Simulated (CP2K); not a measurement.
# PM6 run of C3H6Se (SMILES CCC=[Se])

Aim: the energy difference between two shapes of C3H6Se at PM6, from 2 runs. 

The results are computed with CP2K 2026.2.

3 further runs of the same task are left out: 1 that didn't finish, 2 set aside as unsound or not needed.

## (1) Starting point

C3H6Se: 10 atoms, total charge 0, spin state singlet. As SMILES, `CCC=[Se]`. Geometry: a GFN2-xTB relaxation, a rough one for these elements and not checked as a minimum. This is one conformer, not always the lowest.

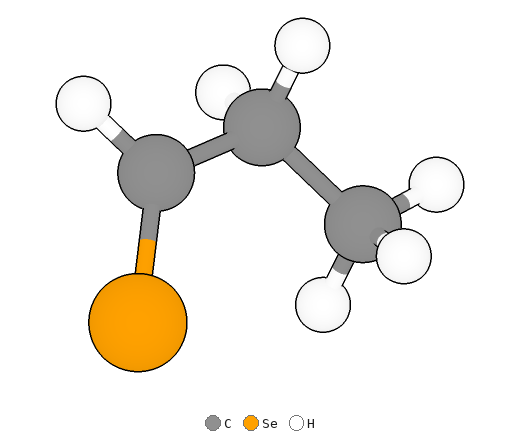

The structure, seen from a chosen angle (carbon grey, selenium orange, hydrogen white).

## (2) Energy and gradient at PM6

Input file molecule.xyz:

```xyz
10

C     -0.572550     1.026770    -0.015150
C     -0.250910    -0.393820     0.416920
C      0.901840    -1.008180    -0.285030
Se     1.908500    -0.268820    -1.513900
H      0.277270     1.679220     0.173590
H     -1.432880     1.405710     0.530470
H     -0.792330     1.055340    -1.080240
H     -1.120610    -1.043660     0.262940
H     -0.040160    -0.423470     1.492870
H      1.121830    -2.029100     0.017530
```

Input file mol.inp:

```
&GLOBAL
 PROJECT mol
 RUN_TYPE ENERGY_FORCE
 PRINT_LEVEL MEDIUM
&END GLOBAL
&FORCE_EVAL
 METHOD QS
 &DFT
  &QS
   METHOD PM6
   EPS_DEFAULT 1.0E-10
   &SE
    &COULOMB
     CUTOFF [angstrom] 50
     RC_RANGE [angstrom] 0
    &END COULOMB
    &EXCHANGE
     CUTOFF [angstrom] 50
     RC_RANGE [angstrom] 0
    &END EXCHANGE
   &END SE
  &END QS
  &POISSON
   PERIODIC NONE
   POISSON_SOLVER ANALYTIC
  &END POISSON
  &SCF
   SCF_GUESS ATOMIC
   EPS_SCF 1.0E-06
   MAX_SCF 100
   ADDED_MOS 2
   &DIAGONALIZATION
    ALGORITHM STANDARD
   &END DIAGONALIZATION
   &MIXING
    METHOD DIRECT_P_MIXING
    ALPHA 0.4
   &END MIXING
  &END SCF
  &PRINT
   &MOMENTS
    PERIODIC F
    REFERENCE COM
    MAX_MOMENT 1
   &END MOMENTS
   &MO ON
    ENERGIES T
    OCCUPATION_NUMBERS T
    NDIGITS 6
    &EACH
     QS_SCF 0
    &END EACH
    ADD_LAST NUMERIC
   &END MO
   &HIRSHFELD OFF
   &END HIRSHFELD
  &END PRINT
 &END DFT
 &SUBSYS
  &CELL
   ABC 13.3 13.7 13
   PERIODIC NONE
  &END CELL
  &TOPOLOGY
   COORD_FILE_NAME molecule.xyz
   COORD_FILE_FORMAT XYZ
   &CENTER_COORDINATES
   &END CENTER_COORDINATES
  &END TOPOLOGY
 &END SUBSYS
 &PRINT
  &FORCES ON
  &END FORCES
 &END PRINT
&END FORCE_EVAL
```

Command:

```bash
$ OMP_NUM_THREADS=1 cp2k.psmp -i mol.inp -o mol.out
```

The log of the run, shortened:

```text
CP2K| version string:                                       CP2K version 2026.2
[...]
 GLOBAL| Method name                                                        CP2K
[...]
 GLOBAL| Run type                                                   ENERGY_FORCE
[...]
                             - Atoms:                                         10
[...]
                             - Spherical basis functions:                     22
[...]
 Number of electrons:                                                         24
[...]
     1 P_Mix/Diag. 0.40E+00    0.0     0.82262953       -15.4994126078 -1.55E+01
[...]
    17 DIIS/Diag.  0.13E-06    0.0     0.00000020       -21.6576432415 -1.55E-12
  *** SCF run converged in    17 steps ***
  Core-core repulsion energy [eV]:                           1423.92731729183311
  Core Hamiltonian energy [eV]:                              -912.12653847607271
  Two-electron integral energy [eV]:                        -2202.27044497459246
  Electronic energy [eV]:                                   -2013.26176096336894
  Total energy [eV]:                                         -589.33444367153572
  Atomic reference energy [eV]:                               590.50313701308835
  Heat of formation [kcal/mol]:                                26.95071083899575
[...]
 SE_DIPOLE| Moment [Debye]          1.81682093       0.73752699      -1.93579659
 SE_DIPOLE| Derivative [a.u.]       0.00000000       0.00000000       0.00000000
 ENERGY| Total FORCE_EVAL ( QS ) energy [hartree]            -21.657643241453329
 FORCES| Atomic forces [hartree/bohr]
 FORCES|   Atom     x               y               z               |f|
 FORCES|      1 -1.18544067E-03 -4.30756363E-03  3.15685466E-03   5.47047579E-03
 FORCES|      2  9.27508973E-03 -2.65820539E-03 -6.74338732E-03   1.17714323E-02
 FORCES|      3  6.68448043E-03  4.74450089E-03 -8.06918948E-03   1.15023644E-02
 FORCES|      4  2.36037236E-03 -5.99787468E-04 -1.70810196E-03   2.97467897E-03
 FORCES|      5  2.20780708E-03  7.20715588E-03  6.37822585E-04   7.56467617E-03
 FORCES|      6 -3.61224401E-03  3.63148286E-03  1.28037271E-03   5.27970916E-03
 FORCES|      7 -3.17120564E-03  4.19826686E-03 -5.53407905E-03   7.63596888E-03
 FORCES|      8 -1.01364765E-02 -5.31686304E-03  4.09678752E-04   1.14536031E-02
 FORCES|      9 -4.48578091E-04  1.21344910E-04  1.14241199E-02   1.14335674E-02
 FORCES|     10 -1.97380471E-03 -7.02033188E-03  5.14590916E-03   8.92532049E-03
 FORCES| Sum    -2.67147415E-16 -5.27355937E-16  2.98372438E-16
 FORCES| Total atomic force                                       6.62191919E-16
[...]
```

Wall time 0.28 s (1 thread of Arm Neoverse V1, shared host).

## (3) The distorted shape

Input file molecule.xyz:

```xyz
10

C     -0.560273     1.047486     0.057949
C     -0.228085    -0.351745     0.426764
C      0.931985    -0.923151    -0.190523
Se     1.935977    -0.356139    -1.479121
H      0.321901     1.632502     0.202860
H     -1.433757     1.439878     0.518001
H     -0.753409     1.082279    -1.042479
H     -1.077231    -1.063882     0.307479
H     -0.017505    -0.360452     1.449748
H      1.086084    -2.081688    -0.010005
```

Input file qs.inp:

```
&GLOBAL
  PROJECT qs
  RUN_TYPE ENERGY_FORCE
  PRINT_LEVEL MEDIUM
&END GLOBAL

&FORCE_EVAL
  METHOD Quickstep
  &DFT
    &QS
      METHOD PM6
      EPS_DEFAULT 1.0E-10
      &SE
        &COULOMB
          CUTOFF [angstrom] 50
          RC_RANGE [angstrom] 0
        &END COULOMB
        &EXCHANGE
          CUTOFF [angstrom] 50
          RC_RANGE [angstrom] 0
        &END EXCHANGE
      &END SE
    &END QS
    &POISSON
      PERIODIC NONE
      POISSON_SOLVER ANALYTIC
    &END POISSON
    &SCF
      SCF_GUESS ATOMIC
      EPS_SCF 1.0E-06
      MAX_SCF 100
      ADDED_MOS 2
      &DIAGONALIZATION
        ALGORITHM STANDARD
      &END DIAGONALIZATION
      &MIXING
        METHOD DIRECT_P_MIXING
        ALPHA 0.4
      &END MIXING
    &END SCF
    &PRINT
      &MOMENTS
        PERIODIC F
        REFERENCE COM
        MAX_MOMENT 1
      &END MOMENTS
      &MO ON
        ENERGIES T
        OCCUPATION_NUMBERS T
        NDIGITS 6
        &EACH
          QS_SCF 0
        &END EACH
        ADD_LAST NUMERIC
      &END MO
      &HIRSHFELD OFF
      &END HIRSHFELD
    &END PRINT
  &END DFT
  &SUBSYS
    &CELL
      ABC 13.4 13.7 12.9
      PERIODIC NONE
    &END CELL
    &TOPOLOGY
      COORD_FILE_NAME molecule.xyz
      COORD_FILE_FORMAT XYZ
      &CENTER_COORDINATES
      &END CENTER_COORDINATES
    &END TOPOLOGY
  &END SUBSYS
  &PRINT
    &FORCES ON
    &END FORCES
  &END PRINT
&END FORCE_EVAL
```

Command:

```bash
$ OMP_NUM_THREADS=1 cp2k.psmp -i qs.inp -o qs.out
```

The log of the run, shortened:

```text
CP2K| version string:                                       CP2K version 2026.2
[...]
 GLOBAL| Method name                                                        CP2K
[...]
 GLOBAL| Run type                                                   ENERGY_FORCE
[...]
                             - Atoms:                                         10
[...]
                             - Spherical basis functions:                     22
[...]
 Number of electrons:                                                         24
[...]
     1 P_Mix/Diag. 0.40E+00    0.0     0.84430584       -15.4493921239 -1.54E+01
[...]
    20 DIIS/Diag.  0.26E-06    0.0     0.00000088       -21.6407797230 -3.17E-12
  *** SCF run converged in    20 steps ***
  Core-core repulsion energy [eV]:                           1434.65760397099211
  Core Hamiltonian energy [eV]:                              -913.87837001097409
  Two-electron integral energy [eV]:                        -2219.30959591535384
  Electronic energy [eV]:                                   -2023.53316796865079
  Total energy [eV]:                                         -588.87556399765879
  Atomic reference energy [eV]:                               590.50313701308835
  Heat of formation [kcal/mol]:                                37.53272834593272
[...]
 SE_DIPOLE| Moment [Debye]          1.89522685       0.81473242      -1.78675018
 SE_DIPOLE| Derivative [a.u.]       0.00000000       0.00000000       0.00000000
 ENERGY| Total FORCE_EVAL ( QS ) energy [hartree]            -21.640779722997927
[...]
```

It took 0.28 s on 1 thread of Arm Neoverse V1, shared host.

## (4) Summary of results

At PM6:

| quantity | value |
| --- | --- |
| first shape: total energy | -21.65764 Eh |
| first shape: dipole moment | 2.76 D |
| first shape: HOMO energy | -8.23 eV |
| first shape: LUMO energy | -1.37 eV |
| first shape: HOMO–LUMO gap | 6.86 eV |
| first shape: heat of formation at this unrelaxed shape | 27.0 kcal/mol |
| first shape: largest force on an atom | 0.605 eV/Å |
| distorted shape: total energy | -21.64078 Eh |
| distorted shape: dipole moment | 2.73 D |
| distorted shape: HOMO energy | -8.18 eV |
| distorted shape: LUMO energy | -1.31 eV |
| distorted shape: HOMO–LUMO gap | 6.87 eV |
| distorted shape: heat of formation at this unrelaxed shape | 37.5 kcal/mol |
| distorted shape: largest force on an atom | 3.812 eV/Å |
| energy change with the atoms displaced | 0.459 eV |

With the atoms displaced the energy rises by 0.46 eV (44.3 kJ/mol). The first shape isn't relaxed at this level, so the change isn't measured from a minimum. The largest force (first shape) is 0.61 eV/Å: the shape isn't a stationary point for this species at this level.
